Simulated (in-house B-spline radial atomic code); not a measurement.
```
Z = 96
electrons = 95.0
configuration = [Rn] 5f7 7s2
hamiltonian = x2c
method = wb97x
lmax = 9
rms_radius = 5.815319278795736
spin_polarised = True
box_radius = 23.78
intervals = 69
```

Command:
```bash
python run_gw.py task.json out
```

All-electron spherical atom, scalar X2C, wB97X start, no spin-orbit coupling, Breit or QED terms; computed with a B-spline radial code. The quasi-particle equation is solved at full frequency; levels of low quasi-particle weight Z are left out.

Mean-field and G₀W₀ levels (solid occupied, dashed empty) for Cm⁺:

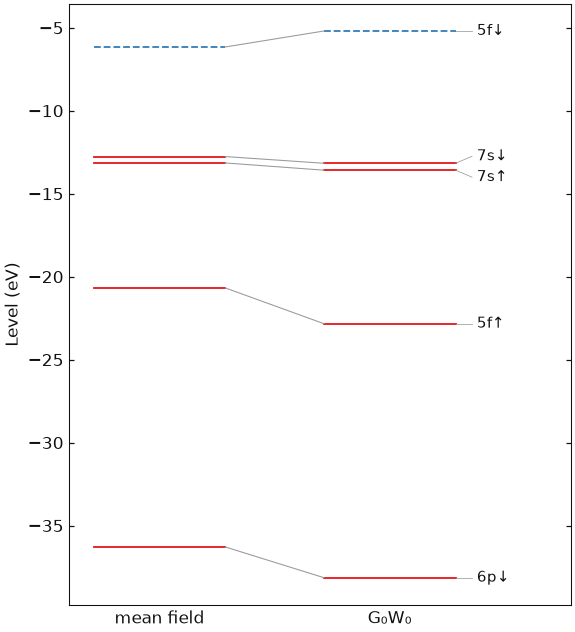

G₀W₀ moves the highest occupied level, 7s↓, from −12.77 to −13.17 eV (renormalisation factor Z = 0.95). The empty level 5f↓ goes from −6.16 to −5.20 eV.

```
Level  Mean field (eV)  Σx − vxc (eV)  Σc (eV)     Z  G₀W₀ (eV)
  5f↓            −6.16           7.63    −6.67  0.90      −5.20
  7s↓           −12.77           1.06    −1.47  0.95     −13.17
  7s↑           −13.15           1.02    −1.46  0.95     −13.59
  5f↑           −20.68          −3.20     1.05  0.89     −22.84
  6p↓           −36.29          −1.27    −0.59  0.89     −38.14
```

Limits of the model: relativistic terms absent here (spin-orbit coupling, Breit, QED) can be large for so heavy or highly charged an atom or ion.

The calculation behind this needed 12 s (wall time) on one thread (processor not recorded).
